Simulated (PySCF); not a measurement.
**Excited-state calculation, with input and output: GaH$_{2}$BrO**

System: GaH$_{2}$BrO, SMILES [OH][GaH][Br].
Method: ADC(2)/pc-1, RHF (PySCF 2.14.0).

The geometry comes from this level: PBE0-D4/def2-TZVP.

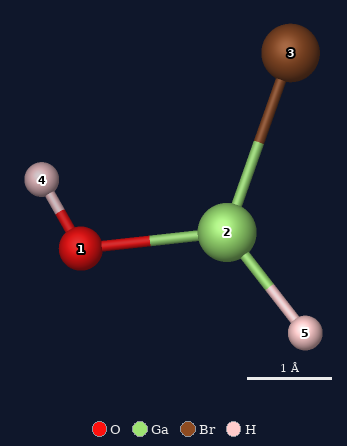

Fig. 1: The structure as given in the input (ball-and-stick view, seen on its broad side; atoms are numbered from 1 in the order of the input). Sticks mark near contacts. Bond lengths as drawn: Br–Ga 2.29 Å, Ga–H 1.54 Å, Ga–O 1.77 Å and H–O 0.96 Å.

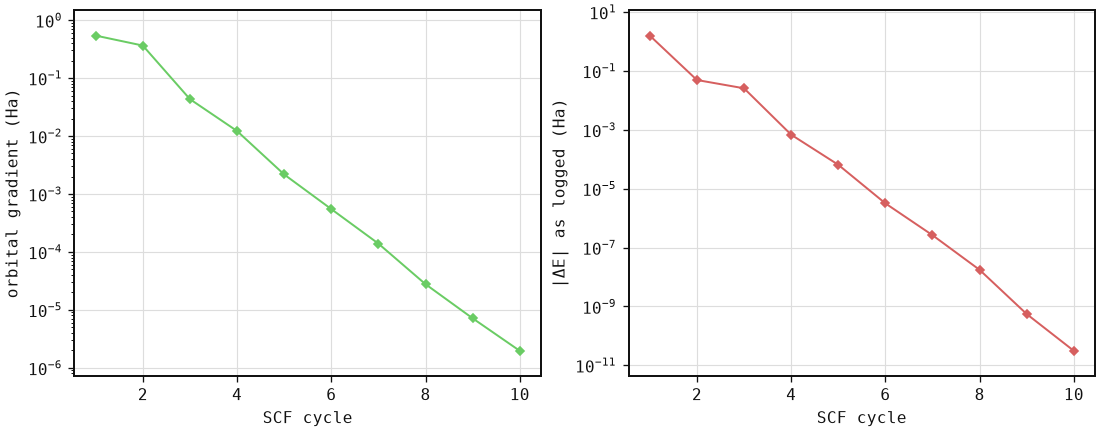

Fig. 2: Convergence of the self-consistent field: orbital gradient and size of the energy change against the SCF cycle. The residual falls at every step.

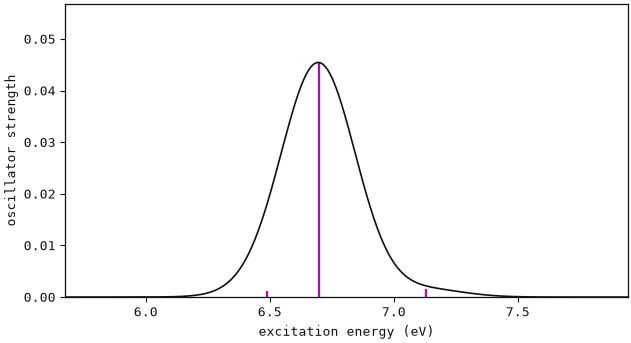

Fig. 3: Computed excitations as sticks (degenerate states added up, dark ones marked on the axis), with a Gaussian envelope of 0.35 eV full width at half maximum, scaled to the tallest. Of the 3 states the lowest lies at 6.49 eV (f = 0.001); the strongest line is at 6.70 eV, or 185 nm (f = 0.045).

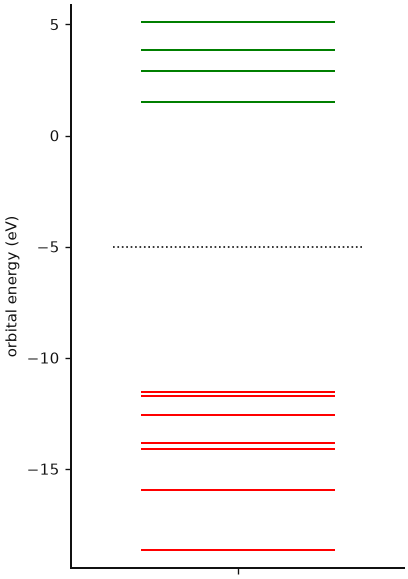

Fig. 4: Orbital energies near the frontier (SCF reference); the dotted line parts filled from empty levels, and levels within 0.02 eV of each other stand side by side. Highest filled −11.52 eV, lowest empty 1.50 eV, 13.02 eV apart.

The input that produced these results follows, with the program's output.

The input (run.py):
```python
from pyscf import gto, scf, adc

system = gto.M(
    atom='geometry.xyz',
    max_memory=1860,
    verbose=4,
    spin=0,
    basis='pc-1',
)

mf = scf.RHF(system)
mf.conv_tol = 1e-10
mf.kernel()
if not mf.converged:
    mf = mf.newton().run(mf.mo_coeff, mf.mo_occ)

myadc = adc.ADC(mf, frozen=19)
myadc.method = 'adc(2)'

myadc.method_type = 'ee'
e, vec, osc, x = myadc.kernel(nroots=3)

roots = e * 27.211386
print('root  energy (eV)  strength')
for i, (w, f) in enumerate(zip(roots, osc), 1):
    print('%3d %10.4f %10.5f' % (i, w, f))
```

File geometry.xyz:
```
5
BrGaH2O
O     -1.233600     0.320100    -0.518600
Ga     0.427000     0.307100     0.101700
Br     1.237800    -1.751700     0.693600
H     -1.639900    -0.549700    -0.547500
H      1.258700     1.600500     0.229300
```

Launched with:
```bash
OMP_NUM_THREADS=1 python run.py
```

Output:
```
PySCF version 2.14.0

[INPUT] num. atoms = 5
[INPUT] num. electrons = 76
[INPUT] charge = 0
[INPUT] spin (= nelec alpha-beta = 2S) = 0
[INPUT] symmetry False subgroup None
[INPUT] Mole.unit = angstrom
[INPUT] Symbol           X                Y                Z      unit          X                Y                Z       unit  Magmom
[INPUT]  1 O     -1.233600000000   0.320100000000  -0.518600000000 AA   -2.331166147263   0.604901332473  -0.980011968199 Bohr   0.0
[INPUT]  2 Ga     0.427000000000   0.307100000000   0.101700000000 AA    0.806913055189   0.580334892854   0.192185146868 Bohr   0.0
[INPUT]  3 Br     1.237800000000  -1.751700000000   0.693600000000 AA    2.339102996987  -3.310233252401   1.310714039998 Bohr   0.0
[INPUT]  4 H     -1.639900000000  -0.549700000000  -0.547500000000 AA   -3.098961871674  -1.038782450673  -1.034625053199 Bohr   0.0
[INPUT]  5 H      1.258700000000   1.600500000000   0.229300000000 AA    2.378598272990   3.024506662366   0.433314200363 Bohr   0.0

nuclear repulsion = 402.381192895828
number of shells = 13
number of NR pGTOs = 192
number of NR cGTOs = 78
basis = pc-1
ecp = {}

******** <class 'pyscf.scf.hf.RHF'> ********
method = RHF
initial guess = minao
damping factor = 0
level_shift factor = 0
DIIS = <class 'pyscf.scf.diis.CDIIS'>
diis_start_cycle = 1
diis_space = 8
diis_damp = 0
SCF conv_tol = 1e-10
SCF conv_tol_grad = None
SCF max_cycles = 50
direct_scf = True
direct_scf_tol = 1e-13
Set gradient conv threshold to 1e-05
Initial guess from minao.
init E= -4569.87755540833
  HOMO = -0.379864128009065  LUMO = 0.0152161088666012  gap/eV = 10.75068
cycle= 1 E= -4571.45340871115  delta_E= -1.58  |g|= 0.541  |ddm|= 1.77
  HOMO = -0.401082109608125  LUMO = 0.0351055506940567  gap/eV = 11.86927
cycle= 2 E= -4571.50238201507  delta_E= -0.049  |g|= 0.364  |ddm|= 0.623
  HOMO = -0.419512098369874  LUMO = 0.0486935034133005  gap/eV = 12.74052
cycle= 3 E= -4571.52794456106  delta_E= -0.0256  |g|= 0.0433  |ddm|= 0.226
  HOMO = -0.424654397567176  LUMO = 0.0559605265667042  gap/eV = 13.07820
cycle= 4 E= -4571.52862605083  delta_E= -0.000681  |g|= 0.0122  |ddm|= 0.0542
  HOMO = -0.422886683586785  LUMO = 0.0549102758426976  gap/eV = 13.00152
cycle= 5 E= -4571.52869078694  delta_E= -6.47e-05  |g|= 0.00217  |ddm|= 0.018
  HOMO = -0.42324925803193  LUMO = 0.0549734034510365  gap/eV = 13.01310
cycle= 6 E= -4571.52869394825  delta_E= -3.16e-06  |g|= 0.000548  |ddm|= 0.00395
  HOMO = -0.423231309301169  LUMO = 0.0549515795822102  gap/eV = 13.01202
cycle= 7 E= -4571.5286942106  delta_E= -2.62e-07  |g|= 0.000139  |ddm|= 0.00119
  HOMO = -0.423264922739807  LUMO = 0.0549611086295436  gap/eV = 13.01319
cycle= 8 E= -4571.52869422799  delta_E= -1.74e-08  |g|= 2.77e-05  |ddm|= 0.000345
  HOMO = -0.423258617629403  LUMO = 0.054964104311416  gap/eV = 13.01310
cycle= 9 E= -4571.52869422854  delta_E= -5.48e-10  |g|= 7.14e-06  |ddm|= 5.47e-05
  HOMO = -0.423259904819554  LUMO = 0.0549631321987545  gap/eV = 13.01311
cycle= 10 E= -4571.52869422857  delta_E= -3.09e-11  |g|= 1.96e-06  |ddm|= 1.37e-05
  HOMO = -0.423259767975139  LUMO = 0.0549631401864512  gap/eV = 13.01311
Extra cycle  E= -4571.52869422857  delta_E= -9.09e-13  |g|= 8.65e-07  |ddm|= 3.12e-06
converged SCF energy = -4571.52869422857

******** <class 'pyscf.adc.radc.RADC'> ********
******** ADC Orbital Information ********
Number of Frozen Occupied Orbitals: 19
Number of Frozen Virtual Orbitals: 0
Number of Active Occupied Orbitals: 19
Number of Active Virtual Orbitals: 40
*****************************************
Reference correlation energy (doubles): -0.39050445
MP2 correlation energy of reference state (a.u.) = -0.39050445

******** <class 'pyscf.adc.radc_ee.RADCEE'> ********
max_space = 12
max_cycle = 50
conv_tol = 1e-08

*************************************************************
        ADC calculation summary (singlet states only)
*************************************************************
adc(2) root 0  |  Energy (Eh) =   0.2384345056  |  Energy (eV) =   6.48813337  |  Osc. strength = 0.00114802  |  conv = True
adc(2) root 1  |  Energy (Eh) =   0.2461118937  |  Energy (eV) =   6.69704574  |  Osc. strength = 0.04544869  |  conv = True
adc(2) root 2  |  Energy (Eh) =   0.2620435767  |  Energy (eV) =   7.13056892  |  Osc. strength = 0.00152616  |  conv = True
root  energy (eV)  strength
  1     6.4881    0.00115
  2     6.6970    0.04545
  3     7.1306    0.00153
```

Key numbers:

```tsv
quantity	value
outcome	converged
SCF energy	−4571.528694 hartree
correlation energy	−0.390504 hartree
basis functions	78
HOMO of the SCF reference	−11.52 eV
LUMO of the SCF reference	1.50 eV
lowest excitation	6.49 eV
hardware	1 thread of Arm Neoverse V1, 24 GiB of memory available, shared host
wall time	20 s
peak memory	0.51 GiB
```
